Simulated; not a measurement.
# Dielectric response of SiO2 (110) films, part 2 of 5

How well do thin rutile SiO2 (110) films screen a perpendicular field?

Plane-wave DFT, PBEsol, built-in PAW.

So far. Step 2 (Relaxing the slab, 12 atoms, units 2): The gap is 4.23 eV, with the valence edge 8.16 eV and the conduction edge 3.93 eV under the upper vacuum level.

## (3) Single point, 12 atoms, units 2, field 0.05 V/Å

A sawtooth potential applies the field, turning back in the middle of the vacuum. With the dipole correction the typed value is the field outside the slab. The induced dipole is small, so the SCF threshold is tight.

Input file input.yaml:

```yaml
crystal:
  lattice:
    - [2.67, 0.0, 0.0]
    - [0.0, 5.91141269, 0.0]
    - [0.0, 0.0, 23.2493344694]
  atoms:
    - { symbol: O, position: [0.0, 0.5, 0.3813277745] }
    - { symbol: Si, position: [0.0, 0.0, 0.4466079445] }
    - { symbol: Si, position: [0.5, 0.5, 0.423723084] }
    - { symbol: O, position: [0.5, 0.8136627606, 0.4316489836] }
    - { symbol: O, position: [0.5, 0.1863372394, 0.4316489836] }
    - { symbol: O, position: [0.0, 0.5, 0.4816596771] }
    - { symbol: O, position: [0.0, 0.0, 0.5183403224] }
    - { symbol: Si, position: [0.0, 0.5, 0.5533920563] }
    - { symbol: Si, position: [0.5, 0.0, 0.576276917] }
    - { symbol: O, position: [0.5, 0.313662759, 0.5683510153] }
    - { symbol: O, position: [0.5, 0.686337241, 0.5683510153] }
    - { symbol: O, position: [0.0, 0.0, 0.6186722262] }
kpoints:
  mp_grid: { grid: [10, 6, 1] }
hamiltonian:
  xc: pbesol
scf:
  occupations: { method: fixed }
  convergence: { dr2_threshold: 1.0e-10 }
efield:
  axis: 3
  dipole_correction: true
  ramp_position: 0.97
  ramp_width: 0.06
  amplitude: 0.05
output:
  write_potential: true
  write_density: true
  volumetric_format: npy
```

Run with:

```
dft run input.yaml --threads 4 --pin off --max-ram 12288MiB --backend cpu --events-out ev --progress --plain --runs-dir out
```

Numbers of over 12 decimals in the logs are rounded to 6 here.

Output:

```text
[...]
Crystal: 12 atoms, lattice volume = 366.955 Å³
Basis set: ecut = 420 eV, 7207 PW (Γ)
Bands: 44, of which v1, the nominal top of the filled ones, is band 32 counted from 1 (31 counted from 0)
Symmetry: 4 space group operations
k-points: 24 of 60
[...]
SCF iter   1: F=—  HF=-6993.169998 eV  |F-HF|=—  |Δ(HF+E_count)|=         —  Δρ=9.45e-2  dr2=3.02e1  ethr=3.10e-3  p=0.029 e·Å  D=1.42e-2 V/Å  ΔV_dip=-0.33 eV  dr2_dipole=1.62e-4  V_vac-E_F(+/−)=11.81/11.07 eV  ⟨swp⟩=5.7  Hψ=4837  notcnv=0  defer=231
[...]
SCF iter  12: F=-6983.588639 eV  HF=-6983.588639 eV  |F-HF|=9.73e-11  |Δ(HF+E_count)|=  1.24e-10  Δρ=1.08e-7  dr2=2.13e-11  ethr=1.00e-12  p=0.021 e·Å  D=1.03e-2 V/Å  ΔV_dip=-0.24 eV  dr2_dipole=2.17e-13  V_vac-E_F(+/−)=8.55/7.73 eV  ⟨swp⟩=20.5  Hψ=6870  notcnv=0
SCF 1 converged in 12 iterations: F = -6983.588639 eV  dr2 = 2.13e-11
[...]
SCF converged after 12 iterations
[...]
Free energy (F): -6983.588639 eV
[...]
Internal energy: -6983.588639 eV  (E = F + TS)
E sigma→0 (E₀):  -6983.588639 eV
Fermi energy:    -3.435485 eV
Dipole field:    D = 0.010286 V/Å  (p = 0.020859 e·Å, saw-weighted, corrected)
Work function:   not extracted (applied field tilts the vacuum); planar V_es + V_field profile in the machine report
[...]
--- Band table (eV; the first three rows and the last of 24) ---
  k-point 0: bands = [... 28 lower, -4.7213, -4.5324, -3.6746, -3.4355, 0.7856, 1.5055, 3.2315, 3.6345, ... 8 higher]
  k-point 1: bands = [... 28 lower, -4.7438, -4.5620, -3.8041, -3.5511, 0.9515, 1.5302, 3.3867, 3.7479, ... 8 higher]
  k-point 2: bands = [... 28 lower, -4.8495, -4.6489, -4.0090, -3.8217, 1.2869, 1.5722, 3.7463, 3.9672, ... 8 higher]
  k-point 23: bands = [... 28 lower, -4.4581, -4.4002, -4.0727, -4.0178, 2.5188, 2.5741, 4.2214, 4.2284, ... 8 higher]
```

The job ended after 13 s (4 threads of Arm Neoverse V2, shared host; peak memory 0.88 GiB).

Numbers from this step:

* gap on the k-mesh: 4.221 eV
* dipole along the normal: 0.02086 e·Å

The dipole is 0.0209 e·Å, and the gap on the mesh 4.221 eV.

## (4) Single point, 12 atoms, units 2, field -0.05 V/Å

Edit input.yaml of step 3 so:

```diff
@@ -30,3 +30,3 @@
   ramp_width: 0.06
-  amplitude: 0.05
+  amplitude: -0.05
 output:
```

Output:

```text
[...]
Crystal: 12 atoms, lattice volume = 366.955 Å³
Basis set: ecut = 420 eV, 7207 PW (Γ)
Bands: 44, of which v1, the nominal top of the filled ones, is band 32 counted from 1 (31 counted from 0)
Symmetry: 4 space group operations
k-points: 24 of 60
[...]
k-point 0: bands = [... 28 lower, -4.7213, -4.5324, -3.6746, -3.4355, 0.7856, 1.5055, 3.2315, 3.6345, ... 8 higher]
  k-point 1: bands = [... 28 lower, -4.7438, -4.5620, -3.8041, -3.5511, 0.9515, 1.5302, 3.3867, 3.7479, ... 8 higher]
  k-point 2: bands = [... 28 lower, -4.8495, -4.6489, -4.0090, -3.8217, 1.2869, 1.5722, 3.7463, 3.9672, ... 8 higher]
  k-point 23: bands = [... 28 lower, -4.4581, -4.4002, -4.0727, -4.0178, 2.5188, 2.5741, 4.2214, 4.2284, ... 8 higher]
[key lines of the parts left out:]
SCF converged after 12 iterations
Free energy (F): -6983.588639 eV
Fermi energy:    -3.435484 eV
Dipole field:    D = -0.010286 V/Å  (p = -0.020859 e·Å, saw-weighted, corrected)
```

Run time: 13 s. Hardware: 4 threads; peak memory 0.88 GiB; 50 s of CPU time.

The dipole is -0.0209 e·Å, and the gap on the mesh 4.221 eV.

## (5) Response with the atoms held, 12 atoms, units 2

This step: plane-wave DFT, PBEsol, built-in PAW; response to a field along the normal, atoms held.

The two fields give this film's response with the atoms held: the electronic part.

Numbers from this step:

```yaml
equivalent_conductor_thickness_p_eps_0ae: 4.783 Å
distance_between_the_outer_atoms: 5.518 Å
thickness: 5.911 Å
```

Local field over the applied field, running mean. From the potentials at -0.05 and 0.05 V/Å; running mean over 2.956 Å, taken twice. The local field over applied field by z:

```tsv
z (Å)	local field over applied field
4	1.000
6	0.969
8	0.711
10	0.355
12	0.273
14	0.463
16	0.844
18	0.993
```

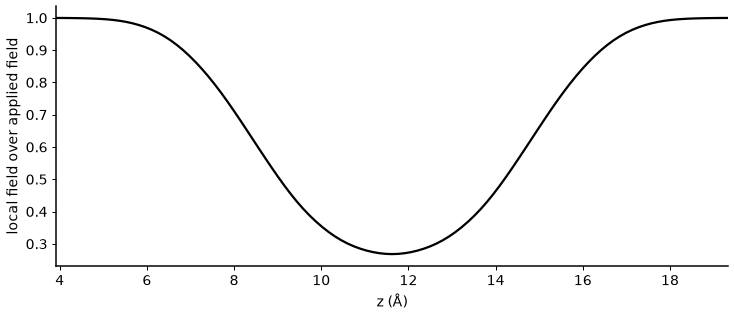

Local field over applied field against z.

The induced electron density oscillates, so the rows of the table below give means over windows of 1 Å about each position, cut where the curve ends. Its maxima inside the range that stand out by 2 % of the span (Å: e/Å³ per V/Å): 8.3: 0.00241, 9.0: 0.00269, 10.3: 7.1e-4, 11.5: 6.6e-4, 12.4: 5.3e-4, 13.4: 1.0e-3, 14.5: -0.00167. Its minima: 8.7: 0.00167, 9.9: -1.0e-3, 10.9: -5.3e-4, 11.8: -6.6e-4, 12.9: -7.1e-4, 14.2: -0.00269, 15.0: -0.00241.

Electrons, planar mean, per unit field. Induced electron density against z; means over each step:

```tsv
z (Å)	induced electron density (e/Å³ per V/Å)
4	1.4e-7
5	1.7e-6
6	2.8e-5
7	3.4e-4
8	0.00183
9	0.00200
10	-2.4e-5
11	-8.3e-5
12	3.8e-5
13	5.8e-5
14	-0.00153
15	-0.00200
16	-5.9e-4
17	-5.4e-5
18	-3.5e-6
19	-2.3e-7
```

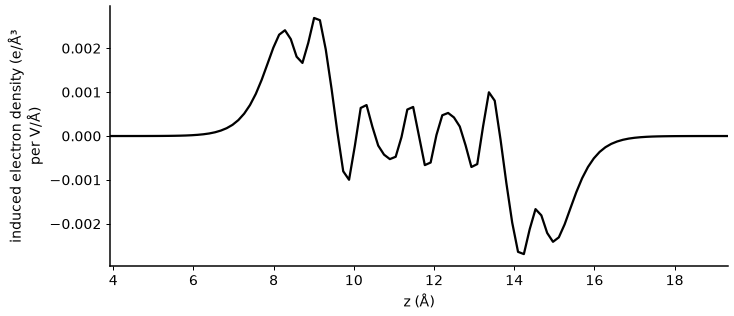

Induced electron density, plotted against z.

By hand: between -0.05 and 0.05 V/Å the dipole changes by 0.04172 e·Å, a slope of 0.4172 e·Å²/V. A perfect conductor of thickness t has p = ε₀AEt, so t = 180.95 × 0.4172 / 15.783 = 4.78 Å (e/ε₀ = 180.95 V·Å, A in Å²).

The induced dipole is that of a conductor 4.78 Å thick.

## (6) Field on, atoms free, 12 atoms, field 0.05 V/Å

This step: plane-wave DFT, PBEsol, built-in PAW.

Now the atoms may follow the field. A weak field makes forces of meV/Å to tens of meV/Å, so the force tolerance is set well below the usual one.

Edit input.yaml of step 4 so:

```diff
@@ -30,3 +30,6 @@
   ramp_width: 0.06
-  amplitude: -0.05
+  amplitude: 0.05
+relax:
+  f_tol: 0.0006
+  max_steps: 70
 output:
```

Output:

```text
[...]
Crystal: 12 atoms, lattice volume = 366.955 Å³
Basis set: ecut = 420 eV, 7207 PW (Γ), exchange–correlation on 36×80×320 points (8 copies of the dense FFT grid, shifted against one another)
Bands: 44, of which v1, the nominal top of the filled ones, is band 32 counted from 1 (31 counted from 0)
Symmetry: 4 space group operations
k-points: 24 of 60
[...]
SCF iter   1: F=—  HF=-6993.169665 eV  |F-HF|=—  |Δ(HF+E_count)|=         —  Δρ=9.45e-2  dr2=3.02e1  ethr=3.10e-3  p=0.029 e·Å  D=1.42e-2 V/Å  ΔV_dip=-0.33 eV  dr2_dipole=1.62e-4  V_vac-E_F(+/−)=11.81/11.07 eV  ⟨swp⟩=5.7  Hψ=4837  notcnv=0  defer=231
[...]
SCF iter  12: F=-6983.588709 eV  HF=-6983.588709 eV  |F-HF|=1.64e-11  |Δ(HF+E_count)|=  2.50e-10  Δρ=1.08e-7  dr2=2.11e-11  ethr=1.00e-12  p=0.021 e·Å  D=1.03e-2 V/Å  ΔV_dip=-0.24 eV  dr2_dipole=2.11e-13  V_vac-E_F(+/−)=8.55/7.73 eV  ⟨swp⟩=8.6  Hψ=6341  notcnv=0
SCF 1 converged in 12 iterations: F = -6983.588709 eV  dr2 = 2.11e-11
[...]
relax step   1: F+E_penalty+E_count = -6983.58870877 eV  Δ(F+E_penalty+E_count) = +0.000e0 eV  max|allowed force component| = 5.472e-2 eV/Å  Δτ_max = 0.0000 Å  (12 SCF iters, accepted)
[...]
SCF iter   7: F=-6983.588780 eV  HF=-6983.588780 eV  |F-HF|=1.27e-11  |Δ(HF+E_count)|=  2.03e-10  Δρ=1.04e-7  dr2=1.59e-11  ethr=1.00e-12  p=0.023 e·Å  D=1.12e-2 V/Å  ΔV_dip=-0.26 eV  dr2_dipole=5.82e-13  V_vac-E_F(+/−)=8.54/7.74 eV  ⟨swp⟩=8.0  Hψ=6138  notcnv=0
SCF 2 converged in 7 iterations: F = -6983.588780 eV  dr2 = 1.59e-11
relax step   2: F+E_penalty+E_count = -6983.58878015 eV  Δ(F+E_penalty+E_count) = -7.137e-5 eV  max|allowed force component| = 3.270e-2 eV/Å  Δτ_max = 0.0005 Å  (7 SCF iters, accepted)
SCF iter   1: F=—  HF=-6983.588890 eV  |F-HF|=—  |Δ(HF+E_count)|=         —  Δρ=4.79e-5  dr2=4.66e-5  ethr=4.38e-7  p=0.023 e·Å  D=1.12e-2 V/Å  ΔV_dip=-0.26 eV  dr2_dipole=1.46e-5  V_vac-E_F(+/−)=8.54/7.74 eV  ⟨swp⟩=2.4  Hψ=2084  notcnv=0  defer=240
[...]
SCF iter   7: F=-6983.588815 eV  HF=-6983.588815 eV  |F-HF|=2.73e-11  |Δ(HF+E_count)|=  3.81e-10  Δρ=1.15e-7  dr2=2.80e-11  ethr=1.00e-12  p=0.025 e·Å  D=1.24e-2 V/Å  ΔV_dip=-0.29 eV  dr2_dipole=2.40e-12  V_vac-E_F(+/−)=8.53/7.75 eV  ⟨swp⟩=8.7  Hψ=6390  notcnv=0
SCF 3 converged in 7 iterations: F = -6983.588815 eV  dr2 = 2.80e-11
relax step   3: F+E_penalty+E_count = -6983.58881482 eV  Δ(F+E_penalty+E_count) = -3.468e-5 eV  max|allowed force component| = 2.464e-3 eV/Å  Δτ_max = 0.0005 Å  (7 SCF iters, accepted)
SCF iter   1: F=—  HF=-6983.588874 eV  |F-HF|=—  |Δ(HF+E_count)|=         —  Δρ=6.28e-6  dr2=1.77e-7  ethr=1.01e-8  p=0.025 e·Å  D=1.24e-2 V/Å  ΔV_dip=-0.29 eV  dr2_dipole=2.36e-10  V_vac-E_F(+/−)=8.53/7.75 eV  ⟨swp⟩=2.1  Hψ=2034  notcnv=0  defer=236
[...]
SCF iter   5: F=-6983.588815 eV  HF=-6983.588815 eV  |F-HF|=3.46e-11  |Δ(HF+E_count)|=  6.46e-11  Δρ=9.10e-8  dr2=1.60e-11  ethr=1.00e-12  p=0.025 e·Å  D=1.24e-2 V/Å  ΔV_dip=-0.29 eV  dr2_dipole=6.05e-13  V_vac-E_F(+/−)=8.53/7.75 eV  ⟨swp⟩=8.9  Hψ=6503  notcnv=0
SCF 4 converged in 5 iterations: F = -6983.588815 eV  dr2 = 1.60e-11
relax step   4: F+E_penalty+E_count = -6983.58881512 eV  Δ(F+E_penalty+E_count) = -2.943e-7 eV  max|allowed force component| = 5.107e-4 eV/Å  Δτ_max = 0.0001 Å  (5 SCF iters, accepted)
NSCF: frozen V_eff on 24 k-points
the band table was solved once a step of the walk had ended and its energy, with any forces and stress, was formed, with the checks that follow a solve (8972 applications of the Hamiltonian). They found nothing against the state; the energy, forces and stress were not computed again (output.eigenvalues in the input reference)
[...]
SCF converged after 5 iterations
[...]
Free energy (F): -6983.588815 eV
[...]
Internal energy: -6983.588815 eV  (E = F + TS)
E sigma→0 (E₀):  -6983.588815 eV
Fermi energy:    -3.438553 eV
Dipole field:    D = 0.012387 V/Å  (p = 0.025120 e·Å, saw-weighted, corrected)
Work function:   not extracted (applied field tilts the vacuum); planar V_es + V_field profile in the machine report
[...]
--- Forces (eV/Å), atoms counted from 1 ---
  atom   1  O      0.00000000    -0.00000000    -0.00007570
  atom   2  Si     0.00000000     0.00000000     0.00013806
  atom   3  Si     0.00000000    -0.00000000    -0.00011040
  atom   4  O      0.00000000    -0.00037389     0.00027713
  atom   5  O      0.00000000     0.00037389     0.00027713
  atom   6  O      0.00000000    -0.00000000    -0.00036052
  atom   7  O      0.00000000    -0.00000000    -0.00051077
  atom   8  Si     0.00000000     0.00000000     0.00002125
  atom   9  Si     0.00000000    -0.00000000    -0.00013269
  atom  10  O      0.00000000     0.00035559     0.00027902
  atom  11  O      0.00000000    -0.00035559     0.00027902
  atom  12  O      0.00000000    -0.00000000    -0.00008187
  max |Σ_I F_I| component: 3.37e-7 eV/Å
--- Band table (eV; the first three rows and the last of 24) ---
  k-point 0: bands = [... 28 lower, -4.7249, -4.5321, -3.6722, -3.4386, 0.7865, 1.5048, 3.2323, 3.6340, ... 8 higher]
  k-point 1: bands = [... 28 lower, -4.7469, -4.5621, -3.8017, -3.5541, 0.9527, 1.5294, 3.3875, 3.7474, ... 8 higher]
  k-point 2: bands = [... 28 lower, -4.8534, -4.6504, -4.0057, -3.8259, 1.2892, 1.5704, 3.7476, 3.9664, ... 8 higher]
  k-point 23: bands = [... 28 lower, -4.4408, -4.4154, -4.0543, -4.0386, 2.5401, 2.5536, 4.2213, 4.2284, ... 8 higher]
--- Relaxed structure (4 steps of the walk, 4 accepted, 0 SCFs on fresh bases) ---
  F+E_penalty+E_count = -6983.58881512 eV   max|allowed force component| = 5.107e-4 eV/Å
  atoms:
    - { symbol: O, position: [0, 0.500000, 0.381321] }
    - { symbol: Si, position: [0, 0, 0.446634] }
    - { symbol: Si, position: [0.5, 0.500000, 0.423761] }
    - { symbol: O, position: [0.5, 0.813669, 0.431624] }
    - { symbol: O, position: [0.5, 0.186331, 0.431624] }
    - { symbol: O, position: [0, 0.500000, 0.481647] }
    - { symbol: O, position: [0, 0, 0.518333] }
    - { symbol: Si, position: [0, 0.500000, 0.553415] }
    - { symbol: Si, position: [0.5, 0, 0.576320] }
    - { symbol: O, position: [0.5, 0.313659, 0.568327] }
    - { symbol: O, position: [0.5, 0.686341, 0.568327] }
    - { symbol: O, position: [0, 0, 0.618669] }
```

Run time: 28 s. Hardware: 4 threads; peak memory 0.8 GiB; 1.8 min of CPU time.

No atom moved by 0.005 Å in the relaxation.

This step gave:

```
gap on the k-mesh       : 4.225 eV
dipole along the normal : 0.02512 e·Å
```

The relaxation took 4 steps and lowered the energy by 1.1e-4 eV; the largest force on the free atoms ends at 5.1e-4 eV/Å.

The dipole is 0.0251 e·Å, and the gap on the mesh 4.225 eV.

## (7) Relaxing in the field, 12 atoms, field -0.05 V/Å

The opposite sign, again from the field-free geometry; the difference of the two cancels what relaxes without a field.

Edit input.yaml of step 6 so:

```diff
@@ -30,3 +30,3 @@
   ramp_width: 0.06
-  amplitude: 0.05
+  amplitude: -0.05
 relax:
```

Output:

```text
[...]
Crystal: 12 atoms, lattice volume = 366.955 Å³
Basis set: ecut = 420 eV, 7207 PW (Γ), exchange–correlation on 36×80×320 points (8 copies of the dense FFT grid, shifted against one another)
Bands: 44, of which v1, the nominal top of the filled ones, is band 32 counted from 1 (31 counted from 0)
Symmetry: 4 space group operations
k-points: 24 of 60
[...]
- { symbol: O, position: [0.5, 0.813659, 0.431673] }
    - { symbol: O, position: [0.5, 0.186341, 0.431673] }
    - { symbol: O, position: [0, 0.500000, 0.481668] }
    - { symbol: O, position: [0, 0, 0.518353] }
    - { symbol: Si, position: [0, 0.500000, 0.553366] }
    - { symbol: Si, position: [0.5, 0, 0.576239] }
    - { symbol: O, position: [0.5, 0.313668, 0.568375] }
    - { symbol: O, position: [0.5, 0.686332, 0.568375] }
    - { symbol: O, position: [0, 0, 0.618680] }
[key lines of the parts left out:]
SCF converged after 5 iterations
Free energy (F): -6983.588815 eV
Fermi energy:    -3.438543 eV
Dipole field:    D = -0.012383 V/Å  (p = -0.025112 e·Å, saw-weighted, corrected)
```

It took 34 s on 4 threads; peak memory 0.8 GiB.

No atom moved by 0.005 Å in the relaxation.

The relaxation took 5 steps and lowered the energy by 1.1e-4 eV; the largest force on the free atoms ends at 4.7e-4 eV/Å.

The dipole is -0.0251 e·Å, and the gap on the mesh 4.225 eV.

## (8) Response with the atoms relaxed, 12 atoms, units 2

This step: plane-wave DFT, PBEsol, built-in PAW; response to a field along the normal, atoms relaxed.

The two relaxed runs give the static response.

This step gave:

```
equivalent conductor thickness p/(ε₀AE) : 5.759 Å
```

Local field over the applied field, running mean. From the potentials at -0.05 and 0.05 V/Å; running mean over 2.956 Å, taken twice. Table of local field over applied field by z:

```tsv
z (Å)	local field over applied field
4	1.000
5	0.996
6	0.970
7	0.879
8	0.668
9	0.406
10	0.199
11	0.117
12	0.109
13	0.166
14	0.341
15	0.602
16	0.837
17	0.958
18	0.993
19	0.999
```

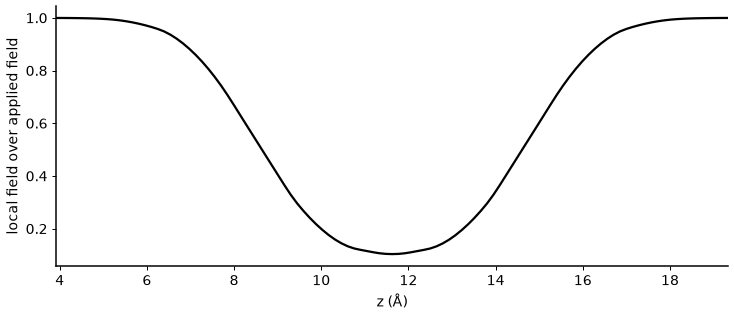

Local field over applied field against z.

The induced dipole is that of a conductor 5.76 Å thick.

## (9) Relaxation, 18 atoms, units 3

This step: plane-wave DFT, PBEsol, built-in PAW.

System of this step: SiO2 (110), 3 units. The cell holds 18 atoms: 12 O and 6 Si. Its edges and angles: a = 2.670 Å, b = 5.911 Å, c = 26.205 Å, α = 90.0°, β = 90.0°, γ = 90.0°. It derives from SiO2 (rutile SiO2). Vacuum lies along c.

The next thickness, treated alike, so that differences show the interior and the faces cancel.

Input file input.yaml:

```yaml
crystal:
  lattice:
    - [2.67, 0.0, 0.0]
    - [0.0, 5.91141269, 0.0]
    - [0.0, 0.0, 26.2050408147]
  atoms:
    - { symbol: O, position: [0.0, 0.5, 0.3434453723] }
    - { symbol: Si, position: [0.0, 0.0, 0.3872084815] }
    - { symbol: Si, position: [0.5, 0.5, 0.3872084815] }
    - { symbol: O, position: [0.5, 0.806, 0.3872084815] }
    - { symbol: O, position: [0.5, 0.194, 0.3872084815] }
    - { symbol: O, position: [0.0, 0.5, 0.4309715907] }
    - { symbol: O, position: [0.0, 0.0, 0.4562368908] }
    - { symbol: Si, position: [0.0, 0.5, 0.5] }
    - { symbol: Si, position: [0.5, 0.0, 0.5] }
    - { symbol: O, position: [0.5, 0.306, 0.5] }
    - { symbol: O, position: [0.5, 0.694, 0.5] }
    - { symbol: O, position: [0.0, 0.0, 0.5437631092] }
    - { symbol: O, position: [0.0, 0.5, 0.5690284093] }
    - { symbol: Si, position: [0.0, 0.0, 0.6127915185] }
    - { symbol: Si, position: [0.5, 0.5, 0.6127915185] }
    - { symbol: O, position: [0.5, 0.806, 0.6127915185] }
    - { symbol: O, position: [0.5, 0.194, 0.6127915185] }
    - { symbol: O, position: [0.0, 0.5, 0.6565546277] }
kpoints:
  mp_grid: { grid: [10, 6, 1] }
hamiltonian:
  xc: pbesol
scf:
  occupations: { method: fixed }
  convergence: { dr2_threshold: 1.0e-09 }
efield:
  axis: 3
  dipole_correction: true
  ramp_position: 0.97
  ramp_width: 0.06
relax:
  f_tol: 0.003
  max_steps: 100
output:
  eigenvalues: true
  write_potential: true
  write_density: true
  volumetric_format: npy
  elf: true
```

Output:

```text
[...]
Crystal: 18 atoms, lattice volume = 413.607 Å³
Basis set: ecut = 420 eV, 8129 PW (Γ), exchange–correlation on 36×80×360 points (8 copies of the dense FFT grid, shifted against one another)
Bands: 66, of which v1, the nominal top of the filled ones, is band 48 counted from 1 (47 counted from 0)
Symmetry: 4 space group operations
k-points: 24 of 60
[...]
- { symbol: O, position: [0.5, 0.699446, 0.500000] }
    - { symbol: O, position: [0.0, 0.0, 0.543747] }
    - { symbol: O, position: [0.0, 0.5, 0.569050] }
    - { symbol: Si, position: [0.0, 0.0, 0.608596] }
    - { symbol: Si, position: [0.5, 0.5, 0.619311] }
    - { symbol: O, position: [0.5, 0.815280, 0.618252] }
    - { symbol: O, position: [0.5, 0.184720, 0.618252] }
    - { symbol: O, position: [0.0, 0.5, 0.657764] }
[key lines of the parts left out:]
SCF converged after 8 iterations
Free energy (F): -10475.618126 eV
Fermi energy:    -1.467611 eV
Dipole field:    D = -0.000000 V/Å  (p = -0.000000 e·Å, saw-weighted, corrected)
Work function:   Φ+ = 7.7491 eV   Φ− = 7.7491 eV
```

Elapsed: 2.3 min, on 4 threads; peak memory 1.2 GiB; 9.1 min of CPU time.

Step by step:

```tsv
step	energy less that of the first step (eV)	largest force component (eV/Å)
1	0.0000	4.8840
2	-1.1592	3.4573
3	-1.8797	1.0646
4	-1.8446	1.0437
5	-1.9357	0.1095
6	-1.9362	0.0163
7	-1.9362	0.0017
```

Relaxation step 4 was tried and not accepted.

The run keeps the 4 symmetry operations that it works with, so distortions that break them were not tested.

The atoms that moved most (Å):

```tsv
atom	dx	dy	dz	length
Si3	0.000	0.000	-0.171	0.171
Si15	0.000	0.000	0.171	0.171
O5	0.000	-0.055	-0.143	0.153
O4	0.000	0.055	-0.143	0.153
O16	0.000	0.055	0.143	0.153
O17	0.000	-0.055	0.143	0.153
Si14	0.000	0.000	-0.110	0.110
Si2	0.000	0.000	0.110	0.110
```

The relaxation took 7 steps and lowered the energy by 1.9 eV; the largest force on the free atoms ends at 0.0017 eV/Å.

The gap is 3.63 eV, with the valence edge 7.75 eV and the conduction edge 4.12 eV under the upper vacuum level.

(Continued in part 3 of 5.)

[Logs are printed without paths, hosts, clocks, repeated set-up lines and the standing remarks that a program may print on its own settings, such as how far it seeks lower states.]

[Hosts, paths, dates, database ids (printed as entryN), source tags and the programs' standing remarks are cut or masked in the printed files.]

[Maps of the electrostatic potential energy from the program leave out the sawtooth potential of an applied field or a dipole correction, so their vacuum need not be flat; planar profiles and work functions include it.]
